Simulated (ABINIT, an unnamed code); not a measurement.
# GaI3 (Pm-3m): zone-centre phonons

Wanted: the vibrations of GaI3 (Pm-3m) at Γ, by two programs.

Calculated with ABINIT 10.8.3; DFT LDA, scalar-relativistic, plane waves, HGH norm-conserving pseudopotentials.

The structure was built from a prototype and need not be the compound's stable phase.

## (1) The structure

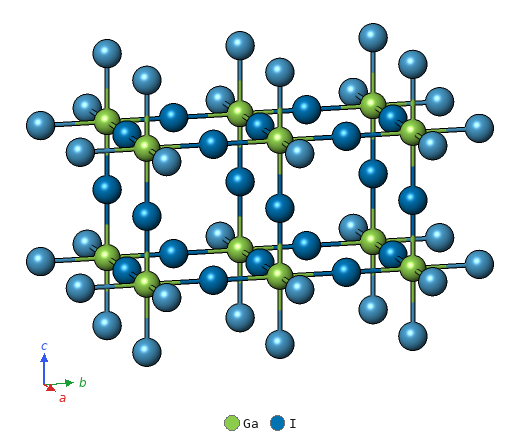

The cell as given, slightly off an axis (gallium green, iodine blue). 1×2×1 cells are drawn. Some periodic images of atoms are drawn too.

## (2) Relaxation

The harmonic expansion needs vanishing forces, and a free crystal bears no stress, so cell and atoms are brought to rest. Stress is more sensitive to the basis than forces are: the last 3 Ha under the cutoff are smoothed with ecutsm, and the cutoff is raised above that of the later runs.

The starting cell comes from a relaxation made beforehand in the unnamed code (LDA, PseudoDojo NC).

relax.abi reads:

```
# relaxation
ionmov 2
optcell 2
dilatmx 1.08
ntime 40
tolmxf 1.0d-05
tolvrs 1.0d-14
prtwf 0
prtden 0
chksymtnons 0

# basis, mesh and filling
ecut 26.0
ecutsm 3.0
ixc 7
ngkpt 6 6 6
nshiftk 1
shiftk 0.0 0.0 0.0
istwfk *1
occopt 7
tsmear 0.01
nband 19
nstep 100
diemac 1000000.0
prtebands 0
prtgsr 0

# cell and atoms
acell 10.42059443 10.42059443 10.42059443
rprim 
    1.0 0.0 0.0
    0.0 1.0 0.0
    0.0 0.0 1.0
ntypat 2
znucl 31 53
natom 4
typat 1 2 2 2
xred 
    0.0 0.0 0.0
    0.5 0.0 0.0
    0.0 0.5 0.0
    0.0 0.0 0.5
pp_dirpath "./pseudo"
pseudos "Ga.hgh, I.hgh"
```

Started as:

```sh
$ OMP_NUM_THREADS=1 mpirun -n 4 abinit relax.abi > relax.log
```

Numbers of over 12 decimals in the logs are rounded to 6 here.

relax.abo, the main output file:

```text
[banners, grids, parts of the stress and lines that vanish by symmetry left out]
- input  file    -> relax.abi
- output file    -> relax.abo
- root for input  files -> relaxi
[...]
Symmetries : space group Pm -3 m (#221); Bravais cP (primitive cubic)
[...]
mpw =        9104          nfft =      157464          nkpt =          20
[...]
== DATASET  1 ==================================================================
[...]
cutoff_energies: {ecut:  26.0, pawecutdg:  -1.0, }
[...]
Exchange-correlation functional for the present dataset will be:
  LDA: Perdew-Wang 92 LSD fit to Ceperley-Alder data - ixc=7
[...]
ETOT  1  -36.872616403554    -3.687E+01 5.797E-02 1.854E+02
 ETOT  2  -36.911027250900    -3.841E-02 4.272E-03 5.650E+00
 ETOT  3  -36.911232650852    -2.054E-04 1.895E-03 2.051E+00
 ETOT  4  -36.911252629376    -1.998E-05 1.151E-03 8.975E-01
 ETOT  5  -36.911276463435    -2.383E-05 3.963E-04 5.524E-03
[...]
At SCF step   13       vres2   =  4.66E-16 < tolvrs=  1.00E-14 =>converged.
[...]
sigma(1 1)=  6.98630803E-07  sigma(3 2)=  0.00000000E+00
  sigma(2 2)=  6.98630803E-07  sigma(3 1)=  0.00000000E+00
  sigma(3 3)=  6.98630803E-07  sigma(2 1)=  0.00000000E+00
[...]
convergence: {deltae:  3.119E-12, res2:  4.659E-16, residm:  1.624E-05, diffor: null, }
etotal    :  -3.69112772E+01
[...]
ETOT  1  -36.911277261766    -3.691E+01 1.203E-05 1.966E-04
[...]
At SCF step    9       vres2   =  3.08E-16 < tolvrs=  1.00E-14 =>converged.
[...]
sigma(1 1)=  6.44097330E-07  sigma(3 2)=  0.00000000E+00
  sigma(2 2)=  6.44097330E-07  sigma(3 1)=  0.00000000E+00
  sigma(3 3)=  6.44097330E-07  sigma(2 1)=  0.00000000E+00
[...]
convergence: {deltae:  6.963E-13, res2:  3.080E-16, residm:  3.712E-06, diffor: null, }
etotal    :  -3.69112773E+01
[...]
ETOT  1  -36.911276087648    -3.691E+01 1.260E-04 2.738E-02
[...]
ETOT  9  -36.911277542396    -1.634E-13 2.784E-06 4.380E-14
 ETOT 10  -36.911277542398    -1.975E-12 1.418E-06 6.553E-16
 At SCF step   10       vres2   =  6.55E-16 < tolvrs=  1.00E-14 =>converged.
[...]
sigma(1 1)= -8.28552494E-10  sigma(3 2)=  0.00000000E+00
  sigma(2 2)= -8.28552496E-10  sigma(3 1)=  0.00000000E+00
  sigma(3 3)= -8.28552497E-10  sigma(2 1)=  0.00000000E+00
[...]
convergence: {deltae: -1.975E-12, res2:  6.553E-16, residm:  1.418E-06, diffor: null, }
etotal    :  -3.69112775E+01
[...]
At Broyd/MD step   3, gradients are converged :
[...]
sigma(1 1)= -8.28552494E-10  sigma(3 2)=  0.00000000E+00
  sigma(2 2)= -8.28552496E-10  sigma(3 1)=  0.00000000E+00
  sigma(3 3)= -8.28552497E-10  sigma(2 1)=  0.00000000E+00
[...]
- sigma(1 1)= -2.43768560E-05  sigma(3 2)=  0.00000000E+00
- sigma(2 2)= -2.43768560E-05  sigma(3 1)=  0.00000000E+00
- sigma(3 3)= -2.43768561E-05  sigma(2 1)=  0.00000000E+00
[...]
fcart     -0.0000000000E+00 -0.0000000000E+00 -0.0000000000E+00
           strten     -8.2855249441E-10 -8.2855249614E-10 -8.2855249701E-10
================================================================================

[key lines of the parts left out:]
pressure_GPa:   2.4377E-05
Total energy (etotal) [Ha]= -3.69112775423975E+01
```

Run time: 90 s. Hardware: 4 MPI ranks of Arm Neoverse V2, shared host.

Little changed from the start: no atom moved by 0.005 Å and no cell edge by 0.1 %.

This step gave:

```yaml
volume_per_atom: 41.89 Å³
pressure: 2.44e-5 GPa
gap_on_the_k_mesh: 0 eV
```

## (3) Ground state

First-order wavefunctions inherit every error of the ground state, hence the very tight tolvrs. Occupations are smeared.

gs.abi reads:

```
# ground state
tolvrs 1.0d-16
prtden 1
prtwf 1

# basis, mesh and filling
ecut 20.0
ixc 7
ngkpt 6 6 6
nshiftk 1
shiftk 0.0 0.0 0.0
istwfk *1
occopt 7
tsmear 0.01
nband 19
nstep 100
diemac 1000000.0
prtebands 0
prtgsr 0

# cell and atoms
acell 10.41779852 10.41779852 10.41779852
rprim 
    1.0 0.0 0.0
    0.0 1.0 0.0
    0.0 0.0 1.0
ntypat 2
znucl 31 53
natom 4
typat 1 2 2 2
xred 
    0.0 0.0 0.0
    0.5 0.0 0.0
    0.0 0.5 0.0
    0.0 0.0 0.5
pp_dirpath "./pseudo"
pseudos "Ga.hgh, I.hgh"
```

Started as:

```sh
$ OMP_NUM_THREADS=1 mpirun -n 4 abinit gs.abi > gs.log
```

gs.abo, the main output file:

```text
[banners, grids, parts of the stress and lines that vanish by symmetry left out]
- input  file    -> gs.abi
- output file    -> gs.abo
- root for input  files -> gsi
[...]
Symmetries : space group Pm -3 m (#221); Bravais cP (primitive cubic)
[...]
mpw =        4853          nfft =       91125          nkpt =          20
[...]
== DATASET  1 ==================================================================
[...]
cutoff_energies: {ecut:  20.0, pawecutdg:  -1.0, }
[...]
Exchange-correlation functional for the present dataset will be:
  LDA: Perdew-Wang 92 LSD fit to Ceperley-Alder data - ixc=7
[...]
ETOT  1  -36.870903214811    -3.687E+01 5.767E-02 1.074E+02
 ETOT  2  -36.909698145153    -3.879E-02 1.462E-02 3.240E+00
 ETOT  3  -36.909888315629    -1.902E-04 2.813E-03 1.191E+00
 ETOT  4  -36.909908620817    -2.031E-05 1.357E-03 5.115E-01
 ETOT  5  -36.909932236735    -2.362E-05 1.202E-03 2.917E-03
[...]
ETOT 13  -36.909932957683    -1.492E-13 1.597E-05 2.732E-16
 ETOT 14  -36.909932957682     3.908E-13 3.049E-05 1.051E-19
 At SCF step   14       vres2   =  1.05E-19 < tolvrs=  1.00E-16 =>converged.
[...]
sigma(1 1)=  5.89569580E-06  sigma(3 2)=  0.00000000E+00
  sigma(2 2)=  5.89569580E-06  sigma(3 1)=  0.00000000E+00
  sigma(3 3)=  5.89569580E-06  sigma(2 1)=  0.00000000E+00
[...]
convergence: {deltae:  3.908E-13, res2:  1.051E-19, residm:  3.049E-05, diffor: null, }
etotal    :  -3.69099330E+01
[...]
sigma(1 1)=  5.89569580E-06  sigma(3 2)=  0.00000000E+00
  sigma(2 2)=  5.89569580E-06  sigma(3 1)=  0.00000000E+00
  sigma(3 3)=  5.89569580E-06  sigma(2 1)=  0.00000000E+00
[...]
- sigma(1 1)=  1.73457359E-01  sigma(3 2)=  0.00000000E+00
- sigma(2 2)=  1.73457359E-01  sigma(3 1)=  0.00000000E+00
- sigma(3 3)=  1.73457359E-01  sigma(2 1)=  0.00000000E+00
[...]
fcart     -0.0000000000E+00 -0.0000000000E+00 -0.0000000000E+00
           strten      5.8956958006E-06  5.8956958006E-06  5.8956958006E-06
================================================================================

[key lines of the parts left out:]
pressure_GPa:  -1.7346E-01
```

Wall time 21 s (4 MPI ranks).

Read from the output:

* pressure: -0.1735 GPa

The cell stands at -0.17 GPa: the relaxation ran with a smoothed and higher cutoff, and the difference is a stress of the finite basis.

## (4) Linear response at Γ

At q = 0 one unit cell holds all displacements. The response is solved for single atoms along the cell's directions, and symmetry skips those that follow from others. The crystal is treated as a metal, which screens a static field, so no field response is asked.

dfpt_gamma.abi reads:

```

# common to the responses
getwfk_filepath "gso_WFK"
kptopt 2
nqpt 1
qpt 0.0 0.0 0.0
asr 0
chneut 0

# displacements
rfphon 1
rfatpol 1 4
rfdir 1 1 1
tolvrs 1.0d-10
prtwf 0

# basis, mesh and filling
ecut 20.0
ixc 7
ngkpt 6 6 6
nshiftk 1
shiftk 0.0 0.0 0.0
istwfk *1
occopt 7
tsmear 0.01
nband 19
nstep 100
diemac 1000000.0
prtebands 0
prtgsr 0

# cell and atoms
acell 10.41779852 10.41779852 10.41779852
rprim 
    1.0 0.0 0.0
    0.0 1.0 0.0
    0.0 0.0 1.0
ntypat 2
znucl 31 53
natom 4
typat 1 2 2 2
xred 
    0.0 0.0 0.0
    0.5 0.0 0.0
    0.0 0.5 0.0
    0.0 0.0 0.5
pp_dirpath "./pseudo"
pseudos "Ga.hgh, I.hgh"
```

Started as:

```sh
$ OMP_NUM_THREADS=1 mpirun -n 4 abinit dfpt_gamma.abi > dfpt_gamma.log
```

dfpt_gamma.abo, the main output file:

```text
[banners, grids, parts of the stress and lines that vanish by symmetry left out]
- input  file    -> dfpt_gamma.abi
- output file    -> dfpt_gamma.abo
- root for input  files -> dfpt_gammai
- root for output files -> dfpt_gammao

 Symmetries : space group Pm -3 m (#221); Bravais cP (primitive cubic)
================================================================================
 Values of the parameters that define the memory need of the present run (RF).
     intxc =       0      iscf =       7    lmnmax =       6     lnmax =       6
     mgfft =      45  mpssoang =       3    mqgrid =    3001     natom =       4
  nloc_mem =       1    nspden =       1   nspinor =       1    nsppol =       1
      nsym =      48    n1xccc =       0    ntypat =       2    occopt =       7
   xclevel =       1
-    mband =          19        mffmem =           1         mkmem =          28
-   mkqmem =          28        mk1mem =          28           mpw =        4853
      nfft =       91125          nkpt =         112
- my_mband =          19
================================================================================
================================================================================

--------------------------------------------------------------------------------
------------- Echo of variables that govern the present computation ------------
--------------------------------------------------------------------------------
-
- outvars: echo of selected default values
-   iomode0 =  0 , fftalg0 =312 , wfoptalg0 =  0
-
- outvars: echo of global parameters not present in the input file
-  max_nthreads =    1
-
 -outvars: echo values of preprocessed input variables
 [... echo left out ...]
================================================================================

 chkinp: Checking input parameters for consistency.

[...]
== DATASET  1 ==================================================================
-   mpi_nproc: 4, omp_nthreads: 1 (-1 if OMP is not activated)

--- !DatasetInfo
iteration_state: {dtset: 1, }
dimensions: {natom: 4, nkpt: 112, mband: 19, nsppol: 1, nspinor: 1, nspden: 1, mpw: 4853, }
cutoff_energies: {ecut:  20.0, pawecutdg:  -1.0, }
electrons: {nelect:   2.40000000E+01, charge:   0.00000000E+00, occopt:   7.00000000E+00, tsmear:   1.00000000E-02, }
meta: {optdriver: 1, rfphon: 1, }
...

 mkfilename: getwfk from: gso_WFK

 Exchange-correlation functional for the present dataset will be:
  LDA: Perdew-Wang 92 LSD fit to Ceperley-Alder data - ixc=7
 Citation for XC functional:
  J.P.Perdew and Y.Wang, PRB 45, 13244 (1992)

 Real(R)+Recip(G) space primitive vectors, cartesian coordinates (Bohr,Bohr^-1):
 R(1)= 10.4177985  0.0000000  0.0000000  G(1)=  0.0959896  0.0000000  0.0000000
 R(2)=  0.0000000 10.4177985  0.0000000  G(2)=  0.0000000  0.0959896  0.0000000
 R(3)=  0.0000000  0.0000000 10.4177985  G(3)=  0.0000000  0.0000000  0.0959896
 Unit cell volume ucvol=  1.1306492E+03 bohr^3
 Angles (23,13,12)=  9.00000000E+01  9.00000000E+01  9.00000000E+01 degrees
 setup1 : take into account q-point for computing boxcut.

 getcut: wavevector=  0.0000  0.0000  0.0000  ngfft=  45  45  45
         ecut(hartree)=     20.000   => boxcut(ratio)=   2.09796

--- Pseudopotential description ------------------------------------------------
- pspini: atom type   1  psp file is ./pseudo/Ga.hgh

- pspini: atom type   2  psp file is ./pseudo/I.hgh

   4.05476317E+03                                ecore*ucvol(ha*bohr**3)
--------------------------------------------------------------------------------

 ==>  initialize data related to q vector <==

 The list of irreducible perturbations for this q vector is:
    1)    idir= 1    ipert=   1
    2)    idir= 1    ipert=   2
    3)    idir= 2    ipert=   2

[...]
The perturbation idir=   2  ipert=   1 is
 symmetric of a previously calculated perturbation.
 So, its SCF calculation is not needed.

 The perturbation idir=   3  ipert=   1 is
 symmetric of a previously calculated perturbation.
 So, its SCF calculation is not needed.

 The perturbation idir=   3  ipert=   2 is
 symmetric of a previously calculated perturbation.
 So, its SCF calculation is not needed.

 The perturbation idir=   1  ipert=   3 is
 symmetric of a previously calculated perturbation.
 So, its SCF calculation is not needed.

[...]
The perturbation idir=   2  ipert=   4 is
 symmetric of a previously calculated perturbation.
 So, its SCF calculation is not needed.

 The perturbation idir=   3  ipert=   4 is
 symmetric of a previously calculated perturbation.
 So, its SCF calculation is not needed.

--------------------------------------------------------------------------------
 Perturbation wavevector (in red.coord.)   0.000000  0.000000  0.000000
 Perturbation : displacement of atom   1   along direction   1
 Found     8 symmetries that leave the perturbation invariant.

[...]
dfpt_looppert : total number of electrons, from k and k+q
  fully or partially occupied states are    2.400000E+01 and    2.400000E+01.
 Initialisation of the first-order wave-functions :
  ireadwf=   0

--- !BeginCycle
iteration_state: {dtset: 1, }
solver: {iscf: 7, nstep: 100, nline: 4, wfoptalg: 0, }
tolerances: {tolvrs: 1.00E-10, }
...

     iter   2DEtotal(Ha)        deltaE(Ha) residm    vres2
-ETOT  1   59.963181186171     -2.672E+01 4.618E+00 1.791E+05
 ETOT  2 -0.100515     -6.006E+01 1.614E-01 1.607E+03
 ETOT  3 -0.540479     -4.400E-01 3.868E-02 6.675E+02
 ETOT  4 -0.667882     -1.274E-01 7.270E-03 4.754E+01
 ETOT  5 -0.674450     -6.568E-03 2.523E-03 1.526E+00
[...]
At SCF step   12       vres2   =  1.21E-11 < tolvrs=  1.00E-10 =>converged.
[...]
Mean square residual over all n,k,spin=   19.922E-12; max=  55.461E-10

 Thirteen components of 2nd-order total energy (hartree) are
 1,2,3: 0th-order hamiltonian combined with 1st-order wavefunctions
     kin0=   8.18369581E+01 eigvalue=   9.00375995E+00  local=  -4.26544566E+01
 4,5,6: 1st-order hamiltonian combined with 1st and 0th-order wfs
 loc psp =  -4.43290103E+01  Hartree=   2.14038404E+01     xc=  -8.07564453E+00
 note that "loc psp" includes a xc core correction that could be resolved
 7,8,9: eventually, occupation + non-local contributions
    edocc=   8.59485465E+00     enl0=   1.72462171E+01   enl1=  -1.30382048E+02
 1-9 gives the relaxation energy (to be shifted if some occ is /=2.0)
   erelax=  -8.73555294E+01
 10,11,12 Non-relaxation  contributions : frozen-wavefunctions and Ewald
 fr.local=  -7.28457789E+00 fr.nonlo=   6.86344661E+01  Ewald=   2.53310507E+01
 13,14 Frozen wf xc core corrections (1) and (2)
 frxc 1  =   0.00000000E+00  frxc 2 =   0.00000000E+00
 Resulting in :
 2DEtotal=   -0.6745904432E+00 Ha. Also 2DEtotal=   -0.183565411071E+02 eV
    (2DErelax=   -8.7355529386E+01 Ha. 2DEnonrelax=    8.6680938943E+01 Ha)
    (  non-var. 2DEtotal :   -6.7459031699E-01 Ha)

[...]
Perturbation wavevector (in red.coord.)   0.000000  0.000000  0.000000
 Perturbation : displacement of atom   2   along direction   1
 Found     8 symmetries that leave the perturbation invariant.

[...]
dfpt_looppert : total number of electrons, from k and k+q
  fully or partially occupied states are    2.400000E+01 and    2.400000E+01.
 Initialisation of the first-order wave-functions :
  ireadwf=   0

--- !BeginCycle
iteration_state: {dtset: 1, }
solver: {iscf: 7, nstep: 100, nline: 4, wfoptalg: 0, }
tolerances: {tolvrs: 1.00E-10, }
...

     iter   2DEtotal(Ha)        deltaE(Ha) residm    vres2
-ETOT  1   485.52749882149     -1.431E+02 3.715E+00 1.369E+06
[...]
At SCF step   12       vres2   =  6.17E-11 < tolvrs=  1.00E-10 =>converged.
[...]
Mean square residual over all n,k,spin=   22.512E-11; max=  63.359E-09

 Thirteen components of 2nd-order total energy (hartree) are
 1,2,3: 0th-order hamiltonian combined with 1st-order wavefunctions
     kin0=   4.55502305E+02 eigvalue=   5.25671744E+01  local=  -7.60126317E+01
 4,5,6: 1st-order hamiltonian combined with 1st and 0th-order wfs
 loc psp =  -9.66061966E+02  Hartree=   1.71640451E+02     xc=  -5.57856033E+01
 note that "loc psp" includes a xc core correction that could be resolved
 7,8,9: eventually, occupation + non-local contributions
    edocc=   3.92573931E+01     enl0=   3.82538970E+01   enl1=  -2.84784006E+02
 1-9 gives the relaxation energy (to be shifted if some occ is /=2.0)
   erelax=  -6.25422986E+02
 10,11,12 Non-relaxation  contributions : frozen-wavefunctions and Ewald
 fr.local=   3.38627603E+02 fr.nonlo=   1.40745043E+02  Ewald=   1.49254924E+02
 13,14 Frozen wf xc core corrections (1) and (2)
 frxc 1  =   0.00000000E+00  frxc 2 =   0.00000000E+00
 Resulting in :
 2DEtotal=    0.3204582901E+01 Ha. Also 2DEtotal=    0.872011430809E+02 eV
    (2DErelax=   -6.2542298636E+02 Ha. 2DEnonrelax=    6.2862756926E+02 Ha)
    (  non-var. 2DEtotal :    3.2045830947E+00 Ha)

[...]
Perturbation wavevector (in red.coord.)   0.000000  0.000000  0.000000
 Perturbation : displacement of atom   2   along direction   2
 Found     4 symmetries that leave the perturbation invariant.

--------------------------------------------------------------------------------

--------------------------------------------------------------------------------

 dfpt_looppert : total number of electrons, from k and k+q
  fully or partially occupied states are    2.400000E+01 and    2.400000E+01.
 Initialisation of the first-order wave-functions :
  ireadwf=   0

--- !BeginCycle
iteration_state: {dtset: 1, }
solver: {iscf: 7, nstep: 100, nline: 4, wfoptalg: 0, }
tolerances: {tolvrs: 1.00E-10, }
...

     iter   2DEtotal(Ha)        deltaE(Ha) residm    vres2
-ETOT  1   283.89502992872     -3.519E+02 6.393E+00 8.580E+05
[...]
ETOT 11 -9.46218091186495E-02 -7.223E-10 1.000E-07 3.272E-09
 ETOT 12 -9.46218090944342E-02  2.422E-11 1.686E-08 1.849E-11

 At SCF step   12       vres2   =  1.85E-11 < tolvrs=  1.00E-10 =>converged.
[...]
Mean square residual over all n,k,spin=   71.193E-12; max=  16.862E-09

 Thirteen components of 2nd-order total energy (hartree) are
 1,2,3: 0th-order hamiltonian combined with 1st-order wavefunctions
     kin0=   4.98421920E+02 eigvalue=   5.66058830E+01  local=  -8.61945661E+01
 4,5,6: 1st-order hamiltonian combined with 1st and 0th-order wfs
 loc psp =  -9.72493087E+02  Hartree=   1.58884991E+02     xc=  -5.81480414E+01
 note that "loc psp" includes a xc core correction that could be resolved
 7,8,9: eventually, occupation + non-local contributions
    edocc=   2.49626406E+01     enl0=   4.13637875E+01   enl1=  -2.99300142E+02
 1-9 gives the relaxation energy (to be shifted if some occ is /=2.0)
   erelax=  -6.35896614E+02
 10,11,12 Non-relaxation  contributions : frozen-wavefunctions and Ewald
 fr.local=   4.88519276E+02 fr.nonlo=   1.50138868E+02  Ewald=  -2.85615161E+00
 13,14 Frozen wf xc core corrections (1) and (2)
 frxc 1  =   0.00000000E+00  frxc 2 =   0.00000000E+00
 Resulting in :
 2DEtotal=   -0.9462180909E-01 Ha. Also 2DEtotal=   -0.257479059456E+01 eV
    (2DErelax=   -6.3589661441E+02 Ha. 2DEnonrelax=    6.3580199260E+02 Ha)
    (  non-var. 2DEtotal :   -9.4621797036E-02 Ha)

[...]
---- first-order wavefunction calculations are completed ----

 ==> Compute Derivative Database <==

 [... matrices left out ...]
  Phonon wavevector (reduced coordinates) :  0.00000  0.00000  0.00000
 Phonon energies in Hartree :
  -3.261895E-04 -3.261895E-04 -3.261895E-04 -8.077840E-05 -8.077840E-05
  -8.077840E-05 -7.218491E-06 -7.218490E-06 -7.218490E-06  4.291540E-04
   4.291540E-04  4.291540E-04
 Phonon frequencies in cm-1    :
- -7.159032E+01 -7.159032E+01 -7.159032E+01 -1.772881E+01 -1.772881E+01
- -1.772881E+01 -1.584276E+00 -1.584276E+00 -1.584275E+00  9.418842E+01
-  9.418842E+01  9.418842E+01

== END DATASET(S) ==============================================================
================================================================================

 -outvars: echo values of variables after computation
            acell      1.0417798520E+01  1.0417798520E+01  1.0417798520E+01 Bohr
           etotal     -9.4621809094E-02
            fcart      0.0000000000E+00  0.0000000000E+00  0.0000000000E+00
           strten      0.0000000000E+00  0.0000000000E+00  0.0000000000E+00
================================================================================
```

It took 2.3 min on 4 MPI ranks; 9.1 min of CPU time.

Read from the output:

| Item | Value |
| --- | --- |
| largest acoustic frequency at the zone centre before the sum rule | -1.58 cm⁻¹ |
| highest optical zone-centre mode (no LO-TO term) | 94.19 cm⁻¹ |
| lowest optical zone-centre mode | -71.59 cm⁻¹ |

The acoustic modes at Γ come out as far as 1.6 cm⁻¹ from zero, where they should vanish, a small numerical error. The lowest optical mode is imaginary, 72i cm⁻¹, an instability at this level and on this k mesh.

[end of part 1 of 3]

[Host names and launcher messages were left out of these logs when they were recorded.]

[Logs are printed without paths, hosts, clocks, repeated set-up lines and the standing remarks that a program may print on its own settings, such as how far it seeks lower states.]

[Hosts, paths, dates, database ids (printed as entryN), source tags and the programs' standing remarks are cut or masked in the printed files.]
